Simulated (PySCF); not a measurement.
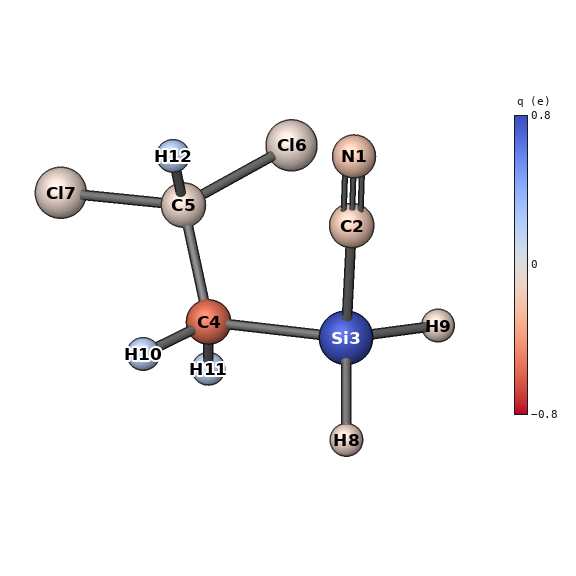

Atoms are coloured by their IAO charges. Computed geometry: GFN2-xTB optimisation. No frequency run is at hand to confirm it as a minimum. Method: PBE0/pcSseg-1, gas phase (PySCF 2.14.0).

Which atom carries the highest charge (most positive or least negative)?

Answer. Si3 (0.76 e).

And the lowest?

Answer. C4 (−0.54 e).

Give the IAO charges atom by atom.

```json
{"atom": "N1", "value (e)": "−0.19"}
{"atom": "C2", "value (e)": "−0.16"}
{"atom": "Si3", "value (e)": "0.76"}
{"atom": "C4", "value (e)": "−0.54"}
{"atom": "C5", "value (e)": "−0.08"}
{"atom": "Cl6", "value (e)": "−0.07"}
{"atom": "Cl7", "value (e)": "−0.08"}
{"atom": "H8", "value (e)": "−0.10"}
{"atom": "H9", "value (e)": "−0.08"}
{"atom": "H10", "value (e)": "0.17"}
{"atom": "H11", "value (e)": "0.17"}
{"atom": "H12", "value (e)": "0.19"}
```

The geometry is semi-empirical. Around Si such bond lengths and angles can be off by a tenth of an ångström or more and by several degrees, and values that hang on the shape move with them.

The PBE0/pcSseg-1 NMR shielding run behind this (12 atoms in its input) took 50 s (wall time) on one thread of Arm Neoverse N1, with a peak memory of 0.74 GiB. The host was shared with other jobs, which can slow a run.
